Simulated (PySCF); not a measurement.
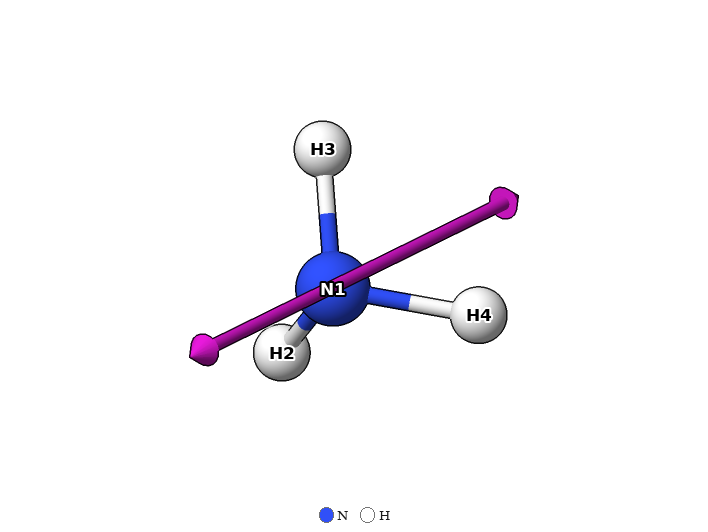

The double arrow shows the direction of the transition dipole to excited singlet state 1 (its length means nothing). Geometry: a frame of a GFN2-xTB molecular-dynamics simulation, not a minimum. Method: TDDFT PBE0/def2-SVPD, vertical, gas phase, core orbitals frozen in the response (PySCF 2.14.0).

Question. Where does the transition lie, and how strong is it?

Answer. 6.91 eV (179 nm), oscillator strength 0.078, mainly HOMO → LUMO (weight 1.00); transition dipole 1.73 D.

The TDDFT PBE0/def2-SVPD run behind this (4 atoms in its input) needed 0.85 s of wall time on one thread of Arm Neoverse N1, with a peak memory of 0.25 GiB. The host was shared with other jobs, which can slow a run.
